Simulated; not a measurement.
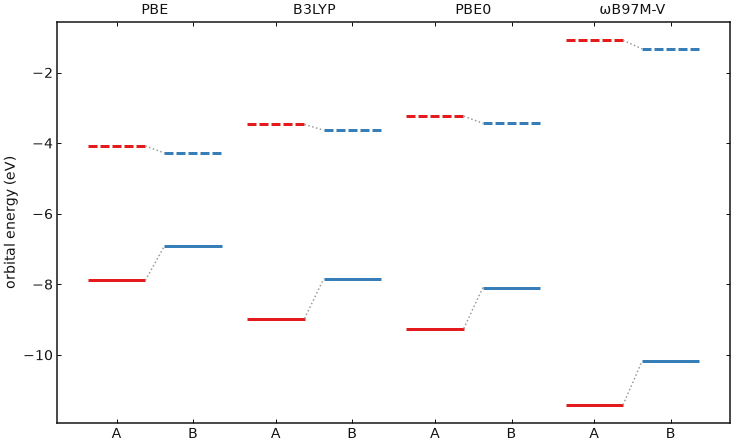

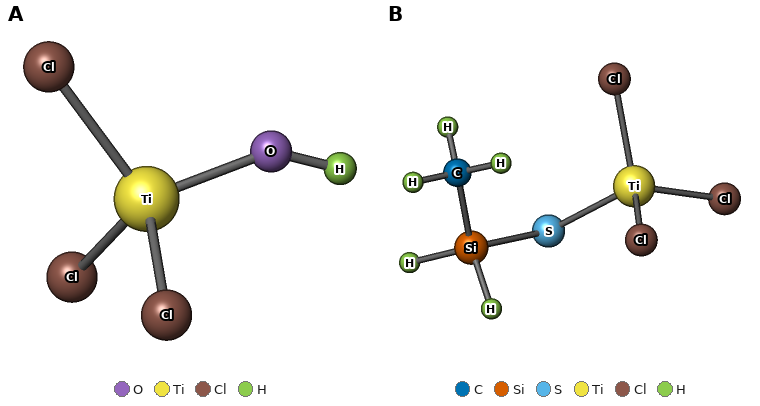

One change: A, TiHOCl₃ (SMILES [OH][Ti]([Cl])([Cl])[Cl]), becomes B, CH₅Cl₃SSiTi (SMILES C[SiH2][S][Ti]([Cl])([Cl])[Cl]). OH on Ti is replaced by CH₅SSi (bound through S). HOMO (solid) and LUMO (dashed) computed in def2-TZVPP at PBE0-D4/def2-TZVP geometries, both minima by their frequencies, gas phase.

Question: What does the change do to HOMO and LUMO?

Answer: PBE: the HOMO rises by 0.97 eV, the LUMO falls by 0.21 eV, and the separation goes from 3.81 to 2.63 eV. B3LYP: the HOMO rises by 1.13 eV, the LUMO falls by 0.17 eV, and the separation goes from 5.50 to 4.21 eV. PBE0: the HOMO rises by 1.16 eV, the LUMO falls by 0.20 eV, and the separation goes from 6.02 to 4.65 eV. ωB97M-V: the HOMO rises by 1.24 eV, the LUMO falls by 0.25 eV, and the separation goes from 10.33 to 8.85 eV.

Question: Do the functionals agree on the effect?

Answer: They agree on the direction for both levels; the HOMO shift lies between 0.97 and 1.24 eV and the LUMO shift between −0.25 and −0.17 eV, while the separations themselves differ by up to 6.5 eV between functionals.

Caveats: one conformer of each flexible molecule.
